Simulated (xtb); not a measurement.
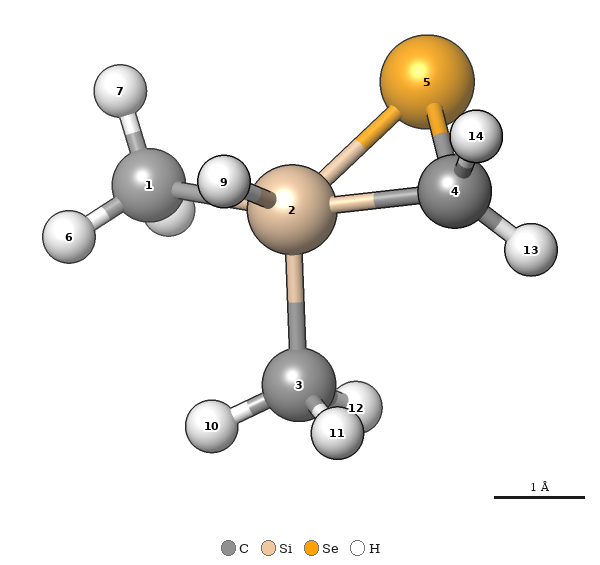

*The structure as given in the input (ball-and-stick view, seen at a tilt; atoms are numbered from 1 in the order of the input).*

Bond lengths as drawn: C–H 1.09 to 1.10 Å, C–Se 2.04 Å, C–Si 1.97 to 2.05 Å, H–Si 1.46 Å and Se–Si 2.23 Å.

Molecular dynamics of C3H9SeSi (charge −1)

- system: C3H9SeSi, charge −1
- method: GFN1-xTB (xtb 6.7.1)

The starting geometry was optimised with GFN1-xTB.

### Input file (input.xyz)
```
14
C3H9SeSi
C     -0.094033    -0.209183     1.992356
Si    -0.127145     0.452803     0.055320
C      1.045288    -0.987709    -0.611266
C     -0.837489     1.022866    -1.704132
Se    -2.313200     0.560723    -0.377747
H      0.913237    -0.266502     2.425965
H     -0.670193     0.448251     2.657528
H     -0.531859    -1.209376     2.111230
H      0.651154     1.657779     0.343594
H      1.779992    -1.344312     0.119798
H      1.614823    -0.696477    -1.501952
H      0.464957    -1.871566    -0.906537
H     -0.935208     0.382773    -2.582445
H     -0.960343     2.059918    -2.021711
```

### File input.inp
```
$md
   temp=200
   time=0.2
   step=0.5
   dump=20
   hmass=1
   shake=0
   nvt=false
$end
```

Command:
```bash
xtb input.xyz --gfn 1 -c -1 -I input.inp --md --parallel 1 | tee input.out
```

### The program's output
```
* xtb version 6.7.1
   ID    Z sym.   atoms
    1    6 C      1, 3, 4
    2   14 Si     2
    3   34 Se     5
    4    1 H      6-14

           -------------------------------------------------
          |                Calculation Setup                |
           -------------------------------------------------

          program call               : xtb input.xyz --gfn 1 -c -1 -I input.inp --md --parallel 1
          coordinate file            : input.xyz
          omp threads                :                     1

           -------------------------------------------------
          |                 G F N 1 - x T B                 |
           -------------------------------------------------

      * Hamiltonian:
        H0-scaling (s, p, d)           1.850000    2.250000    2.000000
        zeta-weighting                 0.000000
      * Dispersion:
        s8                             2.400000
        a1                             0.630000
        a2                             5.000000
        s9                             0.000000
      * Repulsion:
        kExp                           1.500000
        rExp                           1.000000
      * Coulomb:
        alpha                          2.000000
        third order                    atomic
        anisotropic                    false
      * Halogen bond correction:
        rad-scale                      1.300000
        damping                        0.440000

          ...................................................
          :                      SETUP                      :
          :.................................................:
          :  # basis functions                  50          :
          :  # atomic orbitals                  48          :
          :  # shells                           30          :
          :  # electrons                        32          :
          :  # halogen bonds                     0          :
          :  max. iterations                   250          :
          :  Hamiltonian                  GFN1-xTB          :
          :  restarted?                      false          :
          :  GBSA solvation                  false          :
          :  PC potential                    false          :
          :  electronic temp.          300.0000000     K    :
          :  accuracy                    1.0000000          :
          :  -> integral cutoff          0.2500000E+02      :
          :  -> integral neglect         0.1000000E-07      :
          :  -> SCF convergence          0.1000000E-05 Eh   :
          :  -> wf. convergence          0.2000000E-04 e    :
          :  Broyden damping             0.4000000          :
          :  net charge                         -1          :
          :  unpaired electrons                  0          :
          ...................................................

 iter      E             dE          RMSdq      gap      omega  full diag
   1    -16.6614271 -0.166614E+02  0.817E+00    4.28       0.0  T
   2    -16.7527601 -0.913330E-01  0.466E+00    4.13       1.0  T
   3    -16.7444385  0.832159E-02  0.265E+00    4.50       1.0  T
   4    -16.7792756 -0.348371E-01  0.255E-01    4.49       1.0  T
   5    -16.7794663 -0.190680E-03  0.399E-02    4.48       1.0  T
   6    -16.7794728 -0.653663E-05  0.141E-02    4.48       1.9  T
   7    -16.7794731 -0.305066E-06  0.363E-03    4.48       7.4  T
   8    -16.7794731 -0.222810E-07  0.539E-04    4.48      49.5  T
   9    -16.7794731 -0.204878E-08  0.125E-04    4.48     213.1  T
  10    -16.7794731 -0.123610E-09  0.155E-05    4.48    1722.1  T

   *** convergence criteria satisfied after 10 iterations ***

         #    Occupation            Energy/Eh            Energy/eV
      -------------------------------------------------------------
         1        2.0000           -0.6512948             -17.7226
       ...           ...                  ...                  ...
        10        2.0000           -0.3089270              -8.4063
        11        2.0000           -0.2731456              -7.4327
        12        2.0000           -0.2517693              -6.8510
        13        2.0000           -0.2377262              -6.4689
        14        2.0000           -0.2220547              -6.0424
        15        2.0000           -0.1869070              -5.0860
        16        2.0000           -0.1724240              -4.6919 (HOMO)
        17                         -0.0076855              -0.2091 (LUMO)
        18                          0.0410642               1.1174
        19                          0.0483947               1.3169
        20                          0.0663511               1.8055
        21                          0.0870259               2.3681
       ...                                ...                  ...
        48                          1.7051886              46.4005
      -------------------------------------------------------------
                  HL-Gap            0.1647385 Eh            4.4828 eV
             Fermi-level           -0.0900548 Eh           -2.4505 eV

 SCC (total)                   0 d,  0 h,  0 min,  0.011 sec
 SCC setup                      ...        0 min,  0.000 sec (  0.633%)
 Dispersion                     ...        0 min,  0.000 sec (  0.333%)
 classical contributions        ...        0 min,  0.000 sec (  0.149%)
 integral evaluation            ...        0 min,  0.003 sec ( 26.093%)
 iterations                     ...        0 min,  0.003 sec ( 24.199%)
 molecular gradient             ...        0 min,  0.005 sec ( 47.558%)
 printout                       ...        0 min,  0.000 sec (  0.972%)

         :::::::::::::::::::::::::::::::::::::::::::::::::::::
         ::                     SUMMARY                     ::
         :::::::::::::::::::::::::::::::::::::::::::::::::::::
         :: total energy             -16.619598146681 Eh    ::
         :: gradient norm              0.000147306403 Eh/a0 ::
         :: HOMO-LUMO gap              4.482762689292 eV    ::
         ::.................................................::
         :: SCC energy               -16.779473122249 Eh    ::
         :: -> electrostatic           0.100179318316 Eh    ::
         :: repulsion energy           0.165736288156 Eh    ::
         :: dispersion energy         -0.005861312589 Eh    ::
         :: halogen bond corr.         0.000000000000 Eh    ::
         :: add. restraining           0.000000000000 Eh    ::
         :: total charge              -1.000000000000 e     ::
         :::::::::::::::::::::::::::::::::::::::::::::::::::::

           -------------------------------------------------
          |                Property Printout                |
           -------------------------------------------------

    * Orbital Energies and Occupations

         #    Occupation            Energy/Eh            Energy/eV
      -------------------------------------------------------------
         1        2.0000           -0.6512948             -17.7226
       ...           ...                  ...                  ...
         4        2.0000           -0.4041036             -10.9962
         5        2.0000           -0.3689234             -10.0389
         6        2.0000           -0.3288119              -8.9474
         7        2.0000           -0.3255365              -8.8583
         8        2.0000           -0.3153066              -8.5799
         9        2.0000           -0.3138850              -8.5412
        10        2.0000           -0.3089270              -8.4063
        11        2.0000           -0.2731456              -7.4327
        12        2.0000           -0.2517693              -6.8510
        13        2.0000           -0.2377262              -6.4689
        14        2.0000           -0.2220547              -6.0424
        15        2.0000           -0.1869070              -5.0860
        16        2.0000           -0.1724240              -4.6919 (HOMO)
        17                         -0.0076855              -0.2091 (LUMO)
        18                          0.0410642               1.1174
        19                          0.0483947               1.3169
        20                          0.0663511               1.8055
        21                          0.0870259               2.3681
        22                          0.0904226               2.4605
        23                          0.1083470               2.9483
        24                          0.1156291               3.1464
        25                          0.1190615               3.2398
        26                          0.1322270               3.5981
        27                          0.1413442               3.8462
       ...                                ...                  ...
        48                          1.7051886              46.4005
      -------------------------------------------------------------
                  HL-Gap            0.1647385 Eh            4.4828 eV
             Fermi-level           -0.0900548 Eh           -2.4505 eV

  Mulliken/CM5 charges         n(s)   n(p)   n(d)
     1C    -0.22452 -0.34370   1.022  3.203  0.000
     2Si   -0.02619 -0.27206   1.152  1.997  0.877
     3C    -0.18148 -0.29611   1.008  3.173  0.000
     4C    -0.19908 -0.27229   1.056  3.143  0.000
     5Se   -0.13070 -0.08566   1.926  4.259 -0.054
     6H    -0.01373  0.03752   1.014  0.000  0.000
     7H    -0.01624  0.03533   1.016  0.000  0.000
     8H    -0.01281  0.03878   1.013  0.000  0.000
     9H    -0.11360 -0.02617   1.114  0.000  0.000
    10H    -0.00707  0.04540   1.007  0.000  0.000
    11H    -0.00799  0.04452   1.008  0.000  0.000
    12H    -0.00205  0.05061   1.002  0.000  0.000
    13H    -0.03051  0.02380   1.031  0.000  0.000
    14H    -0.03403  0.02001   1.034  0.000  0.000

Wiberg/Mayer (AO) data.
largest (>0.10) Wiberg bond orders for each atom

 ---------------------------------------------------------------------------
     #   Z sym  total        # sym  WBO       # sym  WBO       # sym  WBO
 ---------------------------------------------------------------------------
     1   6 C    3.883 --     6 H    0.972     7 H    0.970     8 H    0.969
                             2 Si   0.882
     2  14 Si   5.087 --     5 Se   1.245     3 C    0.940     9 H    0.933
                             4 C    0.915     1 C    0.882
     3   6 C    3.920 --    10 H    0.971    11 H    0.969    12 H    0.963
                             2 Si   0.940
     4   6 C    3.803 --    14 H    0.988    13 H    0.987     2 Si   0.915
                             5 Se   0.863
     5  34 Se   2.197 --     2 Si   1.245     4 C    0.863
     6   1 H    1.008 --     1 C    0.972
     7   1 H    1.012 --     1 C    0.970
     8   1 H    1.010 --     1 C    0.969
     9   1 H    0.988 --     2 Si   0.933
    10   1 H    1.009 --     3 C    0.971
    11   1 H    1.013 --     3 C    0.969
    12   1 H    1.008 --     3 C    0.963
    13   1 H    1.017 --     4 C    0.987
    14   1 H    1.017 --     4 C    0.988
 ---------------------------------------------------------------------------

Topologies differ in total number of bonds
Writing topology from bond orders to xtbtopo.mol

 dipole moment from electron density (au)
     X       Y       Z
   0.8169  -0.9358   0.2030  total (Debye):    3.199

           -------------------------------------------------
          | TOTAL ENERGY              -16.619598146681 Eh   |
          | GRADIENT NORM               0.000147306403 Eh/α |
          | HOMO-LUMO GAP               4.482762689292 eV   |
           -------------------------------------------------
           -------------------------------------------------
          |               Molecular Dynamics                |
           -------------------------------------------------
 trajectories on xtb.trj or xtb.trj.<n>

 MD time /ps        :    0.20
 dt /fs             :    0.50
 SCC accuracy       :    2.00
 temperature /K     :  200.00
 max steps          :   400
 block length (av.) :  5000
 dumpstep(trj) /fs  :   20.00    40
 dumpstep(coords)/fs: 1000.00  2000
 H atoms mass (amu) :     1
 # deg. of freedom  :    42
 SHAKE off
         time (ps)    <Epot>      Ekin   <T>   T     Etot       error
      0    0.00      0.00000   0.0779    0.    0.   -16.54169    0.0000
    200    0.10    -16.49932   0.0359  566.  540.   -16.54652    0.0026
 average properties
 Epot               :  -16.540787878535930
 Epot (accurate SCC):  -16.581839359897447
 Ekin               :   3.8061206307728995E-002
 Etot               :  -16.502726672228203
 T                  :   572.32331877754598
 normal exit of md()

------------------------------------------------------------------------
------------------------------------------------------------------------
 total:
 *  cpu-time:     0 d,  0 h,  0 min,  3.655 sec
 * ratio c/w:     1.000 speedup
 SCF:
 *  cpu-time:     0 d,  0 h,  0 min,  0.011 sec
 * ratio c/w:     0.999 speedup
 MD:
 *  cpu-time:     0 d,  0 h,  0 min,  3.639 sec
 * ratio c/w:     1.000 speedup
```

### Standard error
```
normal termination of xtb
```

### Trajectory as extended XYZ (Å, eV, eV/Å), 10 frames, from step=0 to step=9
```
14
Properties=species:S:1:pos:R:3 step=0 time_fs=0.0 energy=-452.24230
C    -0.0940   -0.2092    1.9924
Si   -0.1272    0.4528    0.0553
C     1.0453   -0.9877   -0.6113
C    -0.8375    1.0229   -1.7041
Se   -2.3132    0.5607   -0.3777
H     0.9132   -0.2665    2.4260
H    -0.6702    0.4482    2.6575
H    -0.5319   -1.2094    2.1112
H     0.6512    1.6578    0.3436
H     1.7800   -1.3443    0.1198
H     1.6148   -0.6965   -1.5019
H     0.4650   -1.8716   -0.9065
H    -0.9352    0.3828   -2.5824
H    -0.9603    2.0599   -2.0217
14
Properties=species:S:1:pos:R:3 step=1 time_fs=20.0 energy=-450.92285
C     0.0474   -0.2899    1.8518
Si   -0.1578    0.5031    0.0850
C     1.1032   -1.0542   -0.5182
C    -0.8593    1.0615   -1.6713
Se   -2.3319    0.5722   -0.3953
H     0.9754   -0.3243    2.3481
H    -0.3777    0.2637    2.6415
H    -0.4922   -1.3254    2.1214
H     0.2835    1.8682    0.5387
H     1.8064   -1.1727    0.2403
H     1.6232   -1.0261   -1.5118
H     0.5103   -2.1315   -0.4669
H    -0.8010    0.1200   -2.3879
H    -1.0968    2.0238   -2.1941
14
Properties=species:S:1:pos:R:3 step=2 time_fs=40.0 energy=-451.11253
C     0.0654   -0.3554    1.9977
Si   -0.1401    0.5137    0.0552
C     1.0852   -0.9546   -0.4595
C    -0.7968    0.9738   -1.7661
Se   -2.3581    0.5756   -0.3998
H     1.1663   -0.3174    2.2064
H    -0.2611   -0.0179    3.0511
H    -0.4006   -1.4182    1.9695
H     0.8079    1.6408    0.2193
H     2.0447   -1.1782    0.0032
H     1.1388   -0.9412   -1.5764
H     0.5644   -1.9625   -0.1921
H    -1.0267    0.4870   -2.7697
H    -0.7909    2.0876   -1.7099
14
Properties=species:S:1:pos:R:3 step=3 time_fs=60.0 energy=-451.01945
C     0.0687   -0.3392    2.0567
Si   -0.1314    0.4305    0.0714
C     1.0128   -0.9694   -0.5942
C    -0.8510    1.0468   -1.6993
Se   -2.3386    0.5825   -0.4077
H     1.1538   -0.2612    2.5187
H    -0.6051    0.3548    2.7268
H    -0.4409   -1.2378    2.0593
H     0.4621    1.6758    0.4534
H     1.9924   -0.5251   -0.0715
H     1.1770   -1.1030   -1.6487
H     1.0156   -1.8490   -0.1175
H    -0.8280    0.1936   -2.3014
H    -0.9862    2.0253   -2.1436
14
Properties=species:S:1:pos:R:3 step=4 time_fs=80.0 energy=-451.52805
C    -0.0828   -0.2431    2.0262
Si   -0.2013    0.3973    0.1293
C     1.1572   -0.9727   -0.6983
C    -0.8388    1.0188   -1.6897
Se   -2.3084    0.5817   -0.3967
H     0.9917   -0.0369    2.1646
H    -0.6529    0.4938    2.5636
H    -0.4973   -1.1860    2.3253
H     0.4666    1.6453    0.4695
H     2.2862   -0.8213   -0.7672
H     0.7357   -1.1464   -1.6594
H     1.0514   -1.9372   -0.2084
H    -0.8823    0.4053   -2.5271
H    -1.0373    2.0731   -1.8749
14
Properties=species:S:1:pos:R:3 step=5 time_fs=100.0 energy=-451.23144
C    -0.1696   -0.1323    2.0697
Si   -0.1320    0.3730    0.0794
C     1.0671   -0.9437   -0.7296
C    -0.7546    1.0500   -1.7039
Se   -2.3192    0.5645   -0.3774
H     0.7624   -0.2353    2.4898
H    -0.7815    0.3385    2.7846
H    -0.6427   -1.2539    2.0600
H     0.7652    1.5658    0.3054
H     1.9200   -0.3639   -0.8681
H     0.7618   -1.4084   -1.6776
H     1.4057   -1.9523   -0.1281
H    -1.1041    0.6828   -2.6921
H    -0.6027    2.1041   -1.8918
14
Properties=species:S:1:pos:R:3 step=6 time_fs=120.0 energy=-451.24596
C    -0.2047   -0.2236    2.0383
Si   -0.0933    0.4100    0.0039
C     1.0401   -0.9649   -0.6839
C    -0.8107    1.1203   -1.6147
Se   -2.3049    0.5577   -0.3720
H     0.5635   -0.2610    2.8343
H    -0.7949    0.6651    2.4238
H    -0.7751   -1.1232    2.4173
H     0.6999    1.5956    0.4341
H     1.8401   -0.4853   -1.2069
H     0.5607   -1.7229   -1.4072
H     1.4274   -1.8014    0.0363
H    -0.6947    0.5687   -2.6181
H    -1.1417    2.0433   -2.0792
14
Properties=species:S:1:pos:R:3 step=7 time_fs=140.0 energy=-450.98608
C    -0.3003   -0.2069    1.9427
Si   -0.1137    0.4902    0.0779
C     1.0798   -1.0498   -0.6832
C    -0.8790    1.1481   -1.6755
Se   -2.2822    0.5423   -0.3712
H     0.7944   -0.4970    2.3728
H    -0.6387    0.5064    2.8016
H    -0.6392   -1.1542    2.0262
H     0.6994    1.6134    0.4222
H     1.8745   -1.0303   -1.5262
H     0.3647   -1.8876   -0.9568
H     1.5254   -1.5244    0.1440
H    -1.1320    0.6872   -2.6943
H    -0.8967    2.2211   -2.0243
14
Properties=species:S:1:pos:R:3 step=8 time_fs=160.0 energy=-451.26892
C    -0.1535   -0.2674    1.9288
Si   -0.1150    0.5094    0.0471
C     0.9368   -1.0466   -0.4967
C    -0.8237    1.1563   -1.6998
Se   -2.2859    0.5366   -0.3760
H     0.7174   -0.7402    2.4870
H    -0.6293    0.4916    2.5444
H    -0.7162   -1.2084    1.6489
H     0.7072    1.6782    0.2722
H     1.1750   -0.5557   -1.5345
H     0.4279   -1.9517   -0.7780
H     1.8544   -1.3000   -0.0768
H    -0.9406    0.7373   -2.6991
H    -1.0213    2.2834   -1.8370
14
Properties=species:S:1:pos:R:3 step=9 time_fs=180.0 energy=-450.88412
C    -0.1275   -0.3178    2.0200
Si   -0.1169    0.5034    0.0500
C     0.9186   -0.9931   -0.6559
C    -0.8005    1.1787   -1.6324
Se   -2.2978    0.5420   -0.3948
H     0.8666   -0.4447    2.2028
H    -0.5022    0.4275    2.6542
H    -0.5914   -1.4562    2.1010
H     0.7395    1.6343    0.5532
H     1.3133   -1.4101   -1.5520
H     0.3313   -1.7467   -0.2034
H     1.7939   -0.7589    0.0743
H    -0.7479    0.4564   -2.3816
H    -1.0040    2.1654   -2.0067
```

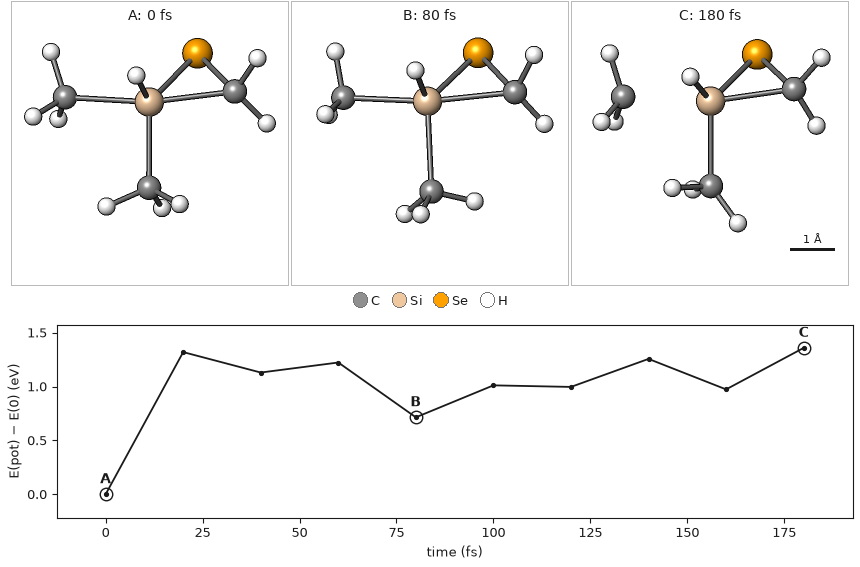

*Frames of the molecular dynamics (ball-and-stick, seen at a tilt) above the curves, on which the letters mark them.*

The trajectory kept here has 10 frames over 180 fs. The potential energy ends 1.358 eV above its first value. After an unweighted best fit of the last frame on the first, the root-mean-square displacement is 0.91 Å, and H12 has moved furthest (2.07 Å).

### Summary

- outcome: finished
- trajectory: 10 frames kept, 180 fs
- electrons treated: 32
- potential energy (first step): −16.619598 hartree
- dispersion energy (first step): −0.005861 hartree
- basis functions (first step): 50
- hardware: 1 thread of Intel Xeon (Granite Rapids), 64 GiB of memory available, shared host
- wall time: 3.7 s
- peak memory: 0.073 GiB

### Remarks

Settings noted for this run: method = gfn1-xtb; task = md; geo = {"prev": "A"}; x = {"md_temperature": 200, "md_time": 0.2, "time_step": 0.5, "md_dump": 20, "hydrogen_mass": 1, "shake": 0, "nvt": "false"}. So short a trajectory is not equilibrated.
